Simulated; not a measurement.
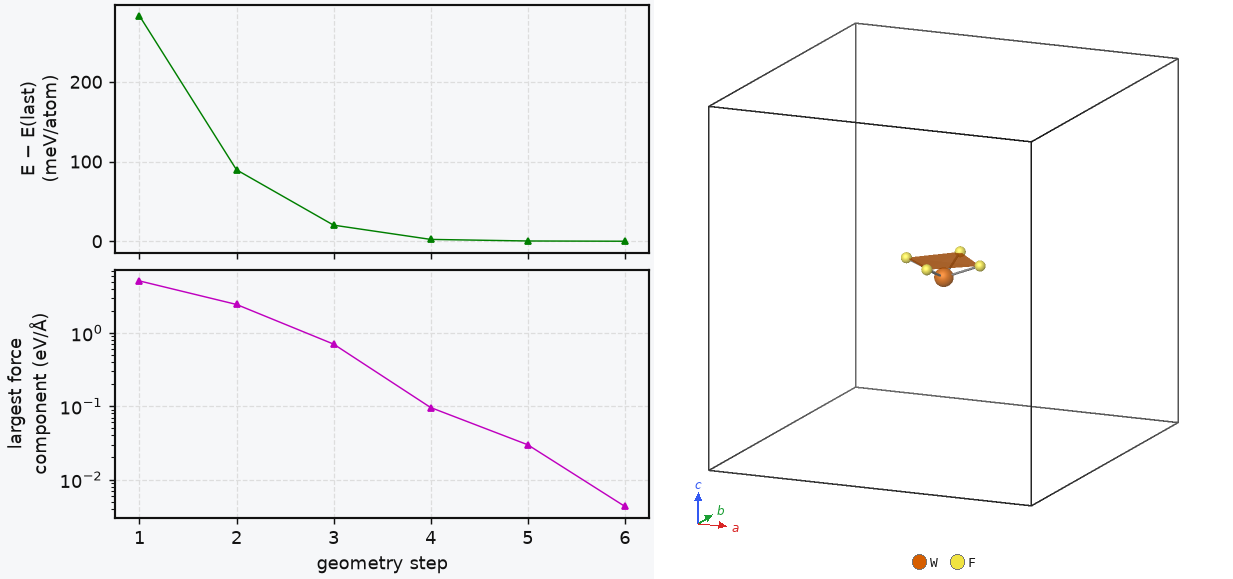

Beside the plot: the structure at the start.

History of a geometry optimisation. WF4 (5 atoms in the cell); DFT PBE, scalar-relativistic, plane waves, PAW; cutoff 420 eV, 1×1×1 k-mesh, Gaussian smearing of 0.005 eV, collinear spins. Only the atoms move.

The optimisation met its thresholds at geometry 6, counting the start as the first. The energy fell by about 280 meV/atom from the first step to the last. The largest force component goes from about 5.1 eV/Å at the start to 4 × 10⁻³ eV/Å at the end.

Timing: the PBE relaxation behind this (5 atoms in its input) needed 10 min on one thread (processor not recorded). The program was a development build.
